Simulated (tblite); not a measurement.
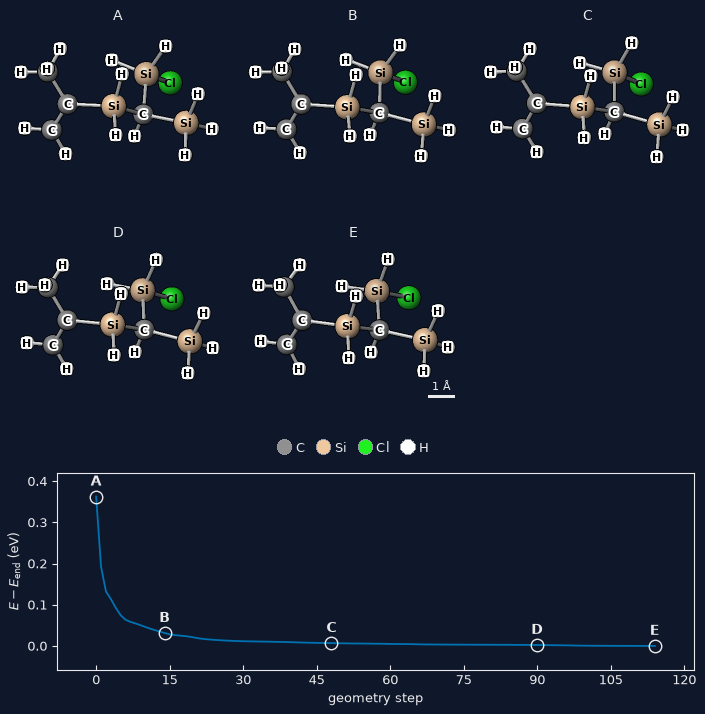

Frames of a relaxation of C₄H₁₃ClSi₃, marked on the history of the run. Style: ball-and-stick. Shown from a free direction.

These are results of GFN2-xTB geometry optimisation, gas phase (tblite), not measurements. 

Describe the path.

Answer. The energy falls by 0.363 eV in 114 geometry steps. The atom that moves furthest after the best rigid fit is an H atom (0.51 Å). By element the largest moves are H 0.51 Å, Cl 0.21 Å, Si 0.20 Å, C 0.14 Å. Near-neighbour distances that change, for instance: C–Si 1.823 → 1.896 Å, C–Si 1.842 → 1.908 Å, C–C 1.359 → 1.326 Å, Cl–Si 2.053 → 2.021 Å. Bond angles that change, for instance: Si–C–Si 107.6° → 113.7°, Si–C–Si 105.9° → 111.7°, Si–C–H 111.9° → 106.2°. The run took 3.2 s on 1 thread of Intel(R) Xeon(R) Processor @ 2.70GHz (shared host). From step 0 to 14: a Si atom moves most (0.12 Å), energy −0.331 eV. From step 14 to 48: H atoms move most (0.17 Å), energy −0.024 eV. From step 48 to 90: an H atom moves most (0.21 Å), energy −0.005 eV. From step 90 to 114: an H atom moves most (0.14 Å), energy −0.002 eV.
